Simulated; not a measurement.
**CH₆O₂Si₂: molecular dynamics (part 2 of 2)**

The same run, continued: CH₆O₂Si₂, SMILES [SiH3]OC1O[SiH2]1; RKS BLYP-d4/def2-SVP. The geometry comes from this level: PBE0-D4/def2-TZVP.

Geometry of the input (Å):
```
Si -1.8435  0.1947  0.1768
O  -0.5128  -0.2828  1.0298
C  0.7505  0.1748  0.7146
O  1.7545  -0.8416  0.8244
Si 1.6715  -0.3597  -0.7751
H  -2.0839  1.6547  0.3260
H  -1.6478  -0.1042  -1.2681
H  -2.9822  -0.5702  0.7309
H  1.0129  1.0666  1.2865
H  2.8556  0.3494  -1.3085
H  1.0905  -1.3388  -1.7166
```

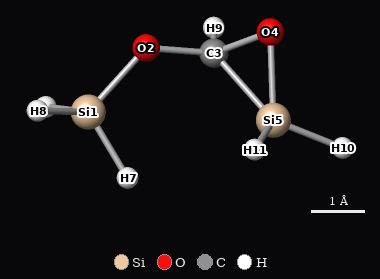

Fig. 1: The geometry at step 18 of the log (ball-and-stick view, seen at a tilt; atoms are numbered from 1 in the order of the input).

Trajectory as extended XYZ, continued
```
11
Properties=species:S:1:pos:R:3:forces:R:3 step=7 time_fs=14.0 energy=-20973.31650 temperature=296.6
Si   -1.8436    0.2077    0.1384    1.6328  -1.1093  -0.1332
O    -0.4800   -0.3211    1.0965   -0.7949   1.0427  -0.9341
C     0.7763    0.1831    0.7488    0.6993   1.0080   1.0404
O     1.7651   -0.8494    0.9172    0.0389   0.8224  -1.5492
Si    1.6319   -0.3509   -0.8298    0.0484  -0.3785   1.5188
H    -2.2263    1.5789    0.3743   -0.3590   0.9867   0.3775
H    -1.4612    0.1546   -1.3472   -0.1888  -0.1636   0.4852
H    -2.8037   -0.7949    0.5770   -0.7812  -0.2664  -0.0261
H     1.0387    1.2330    1.2461   -0.4339  -1.7192  -0.5026
H     2.8809    0.1647   -1.4077    0.3546   0.2723  -0.0577
H     0.9243   -1.2527   -1.7364   -0.2163  -0.4950  -0.2191
11
Properties=species:S:1:pos:R:3:forces:R:3 step=8 time_fs=16.0 energy=-20973.42622 temperature=375.7
Si   -1.8372    0.2064    0.1320    0.1355  -0.4410   1.6005
O    -0.4832   -0.3197    1.0988   -0.6859   1.0374  -0.8566
C     0.7803    0.1878    0.7640    0.6498   0.3705   0.5644
O     1.7703   -0.8471    0.9210   -0.0740   0.8673  -1.6231
Si    1.6282   -0.3520   -0.8362   -0.0652  -0.6137   1.2680
H    -2.2910    1.6217    0.4326    0.0891  -0.2545   0.0593
H    -1.4737    0.1537   -1.2757    0.1901  -0.1010  -0.8016
H    -2.8633   -0.8224    0.5261   -0.0608   0.2935  -0.1863
H     1.0440    1.2100    1.2510   -0.3735  -1.2466  -0.2777
H     2.9065    0.1655   -1.4077   -0.0237   0.0689   0.0395
H     0.8769   -1.2896   -1.7439    0.2185   0.0192   0.2137
11
Properties=species:S:1:pos:R:3:forces:R:3 step=10 time_fs=20.0 energy=-20973.24678 temperature=257.2
Si   -1.8254    0.2024    0.1275   -1.4609   0.1064   2.1741
O    -0.4942   -0.3098    1.0976   -0.3674   0.7894  -0.5975
C     0.7927    0.1942    0.7960   -0.2903  -2.8999  -1.5213
O     1.7799   -0.8363    0.9169   -0.1421   0.6332  -1.4823
Si    1.6204   -0.3569   -0.8438   -0.0433  -0.5632   1.1870
H    -2.3962    1.6488    0.5445    0.6472  -1.1916  -0.4208
H    -1.4653    0.1434   -1.2624    0.3596   0.1146  -1.1276
H    -2.9681   -0.8299    0.4013    0.7425   0.6623  -0.1202
H     1.0303    1.0961    1.2647    0.4586   2.0769   1.3026
H     2.9418    0.1679   -1.3999   -0.5094  -0.1958   0.1271
H     0.8189   -1.3473   -1.7245    0.6054   0.4677   0.4789
11
Properties=species:S:1:pos:R:3:forces:R:3 step=12 time_fs=24.0 energy=-20973.39735 temperature=365.4
Si   -1.8208    0.1989    0.1336   -0.3555  -0.0867  -0.8848
O    -0.5086   -0.2924    1.0906    0.2063   0.2353  -0.2089
C     0.8042    0.1751    0.8148    0.2821   1.2286   0.2577
O     1.7883   -0.8197    0.8987   -0.0999  -0.0229  -0.8572
Si    1.6124   -0.3646   -0.8448   -0.0019   0.1972   1.7580
H    -2.4097    1.5118    0.5982    0.3570   0.0373  -0.2314
H    -1.4094    0.1506   -1.3944   -0.1910   0.3074   1.1206
H    -2.9722   -0.7481    0.2602    0.1794  -0.2422   0.1958
H     1.0526    1.1669    1.4064   -0.3969  -1.4438  -0.8509
H     2.9085    0.1450   -1.3759   -0.0595  -0.0022  -0.1145
H     0.8447   -1.3446   -1.6405    0.0799  -0.2079  -0.1846
11
Properties=species:S:1:pos:R:3:forces:R:3 step=13 time_fs=26.0 energy=-20973.26012 temperature=263.5
Si   -1.8197    0.1971    0.1358    0.6147  -0.5891  -1.7885
O    -0.5154   -0.2825    1.0862    0.5083  -0.0656  -0.0021
C     0.8111    0.1686    0.8243   -0.0400   1.5795   0.2498
O     1.7920   -0.8110    0.8861    0.0504  -0.4323  -0.4608
Si    1.6084   -0.3684   -0.8419   -0.0344   0.6275   2.0193
H    -2.3906    1.4280    0.6078   -0.1718   1.3158   0.1858
H    -1.3883    0.1705   -1.4126   -0.2513   0.3197   1.3400
H    -2.9553   -0.7097    0.1977   -0.3865  -0.8573   0.2848
H     1.0469    1.1458    1.4461   -0.3252  -1.3980  -0.9699
H     2.8819    0.1306   -1.3674    0.3348   0.1666  -0.2841
H     0.8694   -1.3462   -1.6009   -0.2991  -0.6669  -0.5741
11
Properties=species:S:1:pos:R:3:forces:R:3 step=15 time_fs=30.0 energy=-20973.33973 temperature=323.5
Si   -1.8149    0.1908    0.1327   -0.4583  -0.0876  -0.7955
O    -0.5249   -0.2638    1.0776    0.9291  -0.5842   0.3958
C     0.8224    0.1677    0.8429   -1.4378  -1.2715  -2.0578
O     1.8005   -0.7978    0.8584    0.4404  -1.1728   0.2887
Si    1.5999   -0.3734   -0.8281   -0.2151   0.3519   0.8564
H    -2.3826    1.4302    0.6565   -0.1438   0.8206   0.0566
H    -1.3717    0.2466   -1.3071    0.0796   0.2761   0.0842
H    -2.9699   -0.7364    0.1059   -0.0094  -0.5387   0.3258
H     1.0134    0.9970    1.4447    0.6163   2.1691   1.2537
H     2.8721    0.1230   -1.3850    0.1969   0.1226  -0.2144
H     0.8839   -1.4246   -1.5871    0.0020  -0.0856  -0.1935
11
Properties=species:S:1:pos:R:3:forces:R:3 step=17 time_fs=34.0 energy=-20973.21589 temperature=231.0
Si   -1.8128    0.1840    0.1259   -2.3527   0.9613   1.2783
O    -0.5255   -0.2505    1.0728    1.1136  -0.8582   0.6557
C     0.8182    0.1607    0.8427   -0.7157   1.9108   0.3251
O     1.8128   -0.7954    0.8333    0.3680  -1.4029   1.0831
Si    1.5906   -0.3764   -0.8098    0.1375  -0.0457  -1.0005
H    -2.3943    1.5497    0.7109    0.3448  -1.0486  -0.5546
H    -1.3387    0.3672   -1.2013    0.5139   0.2802  -1.5386
H    -2.9832   -0.8411    0.0636    0.8247   0.4033   0.3121
H     1.0434    1.0535    1.5470   -0.1244  -0.8139  -1.0440
H     2.8869    0.1325   -1.4325   -0.4867  -0.0999   0.1479
H     0.8978   -1.5166   -1.6033    0.3768   0.7135   0.3355
11
Properties=species:S:1:pos:R:3:forces:R:3 step=18 time_fs=36.0 energy=-20973.23766 temperature=248.1
Si   -1.8162    0.1823    0.1247   -1.6896   1.2558   0.3805
O    -0.5219   -0.2468    1.0727    0.9440  -0.8586   0.6290
C     0.8117    0.1635    0.8418   -0.2400   2.1493   0.6401
O     1.8205   -0.7994    0.8242    0.1670  -1.2418   1.3635
Si    1.5860   -0.3780   -0.8021    0.2774   0.0241  -1.2945
H    -2.3827    1.5618    0.7098    0.2585  -1.1752  -0.5266
H    -1.2939    0.4442   -1.2299    0.0894   0.0226  -0.5270
H    -2.9476   -0.8774    0.0608    0.7415   0.4655   0.2432
H     1.0604    1.0698    1.5653   -0.3003  -1.2376  -1.3765
H     2.8714    0.1329   -1.4508   -0.4987  -0.0632   0.1872
H     0.9248   -1.5267   -1.5952    0.2508   0.6591   0.2810
11
Properties=species:S:1:pos:R:3:forces:R:3 step=20 time_fs=40.0 energy=-20973.30838 temperature=299.7
Si   -1.8284    0.1844    0.1226    1.1875   1.0554  -1.2637
O    -0.5085   -0.2455    1.0767    0.1670  -0.6000   0.3486
C     0.7972    0.1863    0.8439   -0.1565  -1.3709  -1.8264
O     1.8367   -0.8155    0.8161   -0.2320  -0.6225   1.4229
Si    1.5781   -0.3806   -0.7917    0.3135   0.5976  -0.3669
H    -2.3399    1.4653    0.6557   -0.4989   0.1870   0.1642
H    -1.2118    0.5879   -1.3077   -0.6301  -0.5828   1.0006
H    -2.8069   -0.9069    0.0794   -0.3131  -0.3304   0.0332
H     1.0665    0.9918    1.4697    0.4727   1.6493   0.9575
H     2.7924    0.1320   -1.4695    0.1518   0.2902  -0.0869
H     0.9961   -1.4850   -1.5569   -0.4618  -0.2728  -0.3831
11
Properties=species:S:1:pos:R:3:forces:R:3 step=22 time_fs=44.0 energy=-20973.32381 temperature=315.9
Si   -1.8346    0.1916    0.1140    2.0425  -0.1918  -0.8899
O    -0.4933   -0.2498    1.0841   -0.4006  -0.1649   0.1720
C     0.7824    0.1985    0.8280    1.2028   0.2791  -0.2828
O     1.8507   -0.8378    0.8214   -0.5855   0.0455   1.0305
Si    1.5718   -0.3803   -0.7836    0.3114   0.3259  -0.1216
H    -2.3744    1.4011    0.6285   -0.9835   1.1328   0.6881
H    -1.2180    0.6487   -1.2506   -0.4878  -0.5970   0.5271
H    -2.7042   -0.9799    0.1042   -0.5280  -0.3442  -0.1042
H     1.1199    1.0848    1.4571   -0.3982  -0.5688  -0.5035
H     2.7316    0.1733   -1.4996    0.3504   0.3842  -0.1416
H     1.0038   -1.4754   -1.5702   -0.5235  -0.3009  -0.3741
11
Properties=species:S:1:pos:R:3:forces:R:3 step=23 time_fs=46.0 energy=-20973.36987 temperature=354.2
Si   -1.8334    0.1952    0.1074    0.6912  -0.1847   0.7618
O    -0.4868   -0.2529    1.0886   -0.5613   0.0626   0.0936
C     0.7792    0.2030    0.8162    1.5573   0.9673   0.3820
O     1.8558   -0.8493    0.8281   -0.6965   0.3387   0.7012
Si    1.5693   -0.3793   -0.7796    0.4351  -0.1733  -0.6539
H    -2.4489    1.4369    0.6542   -0.3790  -0.0622   0.1996
H    -1.2526    0.6432   -1.1827   -0.0319  -0.2511  -0.4984
H    -2.6863   -1.0427    0.1116   -0.1107   0.3381  -0.1399
H     1.1396    1.1400    1.4498   -0.7313  -1.4628  -0.9999
H     2.7228    0.2172   -1.5244    0.0069   0.1597   0.0918
H     0.9746   -1.4935   -1.6027   -0.1797   0.2676   0.0622
11
Properties=species:S:1:pos:R:3:forces:R:3 step=25 time_fs=50.0 energy=-20973.24107 temperature=258.1
Si   -1.8299    0.2012    0.0997   -0.9031  -0.4168   2.7851
O    -0.4781   -0.2580    1.0979   -0.7248   0.5215  -0.2510
C     0.7868    0.2195    0.7955    0.3341  -1.5844  -0.7838
O     1.8610   -0.8692    0.8458   -0.7069   0.8256  -0.0269
Si    1.5661   -0.3783   -0.7747    0.6356  -0.5777  -1.0442
H    -2.6190    1.4671    0.7119    0.6079  -1.2442  -0.4705
H    -1.3053    0.6212   -1.1487    0.4978   0.2901  -1.5777
H    -2.6527   -1.1113    0.1094    0.1793   0.9015  -0.1789
H     1.1025    1.0971    1.3345    0.2451   0.7966   0.6640
H     2.6945    0.3143   -1.5552   -0.3865  -0.2427   0.3981
H     0.9057   -1.4842   -1.6485    0.2216   0.7306   0.4859
11
Properties=species:S:1:pos:R:3:forces:R:3 step=27 time_fs=54.0 energy=-20973.41489 temperature=392.6
Si   -1.8300    0.2055    0.1052    0.5993   0.0996   0.2313
O    -0.4762   -0.2582    1.1049   -0.5635   0.8074  -0.6041
C     0.7996    0.2181    0.7664    0.1351  -0.5939   0.4738
O     1.8593   -0.8813    0.8636   -0.7050   1.0885  -0.5022
Si    1.5664   -0.3802   -0.7752    0.6564  -0.2361  -0.2657
H    -2.7063    1.3240    0.7057    0.5197  -0.3954  -0.2330
H    -1.3003    0.6289   -1.3094   -0.3432  -0.2489   0.8851
H    -2.5994   -1.0577    0.0800   -0.3571  -0.1203  -0.1919
H     1.0919    1.1501    1.3003    0.0611  -0.2422   0.1164
H     2.6151    0.3803   -1.5308    0.0729  -0.1116   0.1304
H     0.8638   -1.3744   -1.6290   -0.0757  -0.0473  -0.0402
11
Properties=species:S:1:pos:R:3:forces:R:3 step=28 time_fs=56.0 energy=-20973.22003 temperature=256.2
Si   -1.8295    0.2078    0.1094    1.5724  -0.3830  -0.7773
O    -0.4774   -0.2555    1.1063   -0.3814   0.8619  -0.6837
C     0.8059    0.2109    0.7513    0.2423   0.8681   1.6845
O     1.8559   -0.8836    0.8709   -0.6974   1.0890  -0.6517
Si    1.5679   -0.3818   -0.7764    0.6878  -0.0109   0.2643
H    -2.7162    1.2164    0.6844   -0.1388   0.7069   0.3002
H    -1.3107    0.6227   -1.3609   -0.4339  -0.2683   1.3693
H    -2.5866   -1.0245    0.0543   -0.6142  -0.7498  -0.2167
H     1.1029    1.2058    1.3150   -0.3090  -1.6131  -0.6879
H     2.5731    0.4043   -1.5071    0.4561   0.0993  -0.1254
H     0.8431   -1.3116   -1.6141   -0.3837  -0.6002  -0.4756
11
Properties=species:S:1:pos:R:3:forces:R:3 step=30 time_fs=60.0 energy=-20973.30418 temperature=305.5
Si   -1.8215    0.2094    0.1140    0.6879  -1.7892  -0.5980
O    -0.4822   -0.2438    1.1043   -0.1583   0.7819  -0.6089
C     0.8201    0.2050    0.7381   -0.7179  -0.3654   1.2073
O     1.8443   -0.8805    0.8807   -0.4682   0.8172  -0.8392
Si    1.5736   -0.3852   -0.7775    0.3542  -0.2900  -0.2326
H    -2.7759    1.1132    0.6939   -0.3714   1.1628   0.5634
H    -1.3777    0.5841   -1.3087   -0.0213   0.1389   0.6359
H    -2.6262   -1.0435   -0.0214   -0.0200  -0.1510  -0.0668
H     1.0917    1.1346    1.2664    0.2040   0.0379   0.2462
H     2.5480    0.4668   -1.4787    0.4786  -0.0401  -0.1543
H     0.7570   -1.2581   -1.6415    0.0324  -0.3029  -0.1532
```

Summary

| quantity | value |
| --- | --- |
| outcome | finished |
| mean temperature over the second half | 293 K |
| trajectory | 30 steps, 60 fs |
| ensemble | nvt_nose_hoover |
| temperature in the input | 500 K |
| time step | 2 fs |
| potential energy (last step) | −20973.3045 eV |
| mean-field energy (last step) | −20972.7486 eV |
| dispersion energy (last step) | −0.5560 eV |
| SCF solution under orbital rotations (last step) | stable |
| largest force (length of the vector) (last step) | 2.008 eV/Å |
| dipole moment (last step) | 2.79 D |
| wall time | 35 s (CPU time 2.1 min) |
| peak memory | 0.15 GiB |

Remarks

So short a trajectory is not equilibrated. The mean temperature stays far from the 500 K of the thermostat over the second half: the run isn't equilibrated.

Hardware: 4 threads of Arm Neoverse V2. The host was shared with other jobs. The program was a development build.
